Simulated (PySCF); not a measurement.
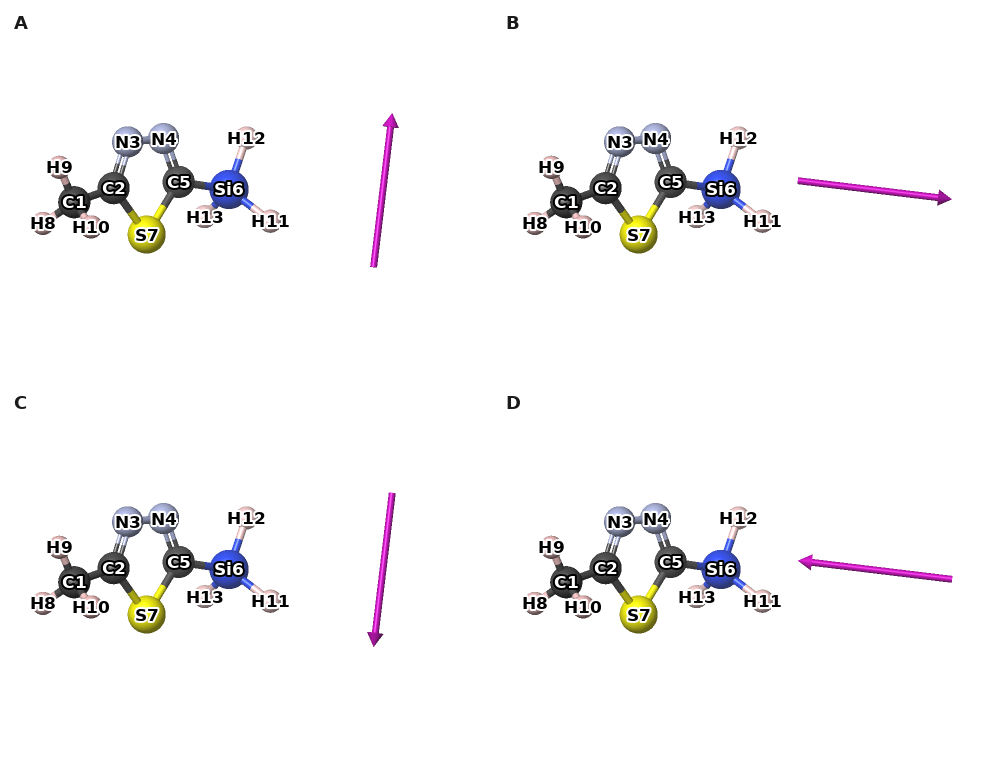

The same molecule four times, each with an arrow. Computed geometry: GFN2-xTB optimisation. No frequency run is at hand to confirm it as a minimum. Method: PBE0/pcSseg-1, gas phase (PySCF 2.14.0).

Which arrow points along the dipole moment, from the negative to the positive end?

C. The dipole moment is 2.89 D; it points from the side of H12 to the side of S7, H8, H10 (the outermost atoms at the two ends).

The geometry is semi-empirical. Around Si such bond lengths and angles can be off by a tenth of an ångström or more and by several degrees, and values that hang on the shape move with them.

Run time: the PBE0/pcSseg-1 NMR shielding run behind this (13 atoms in its input) needed 51 s on one thread (processor not recorded).
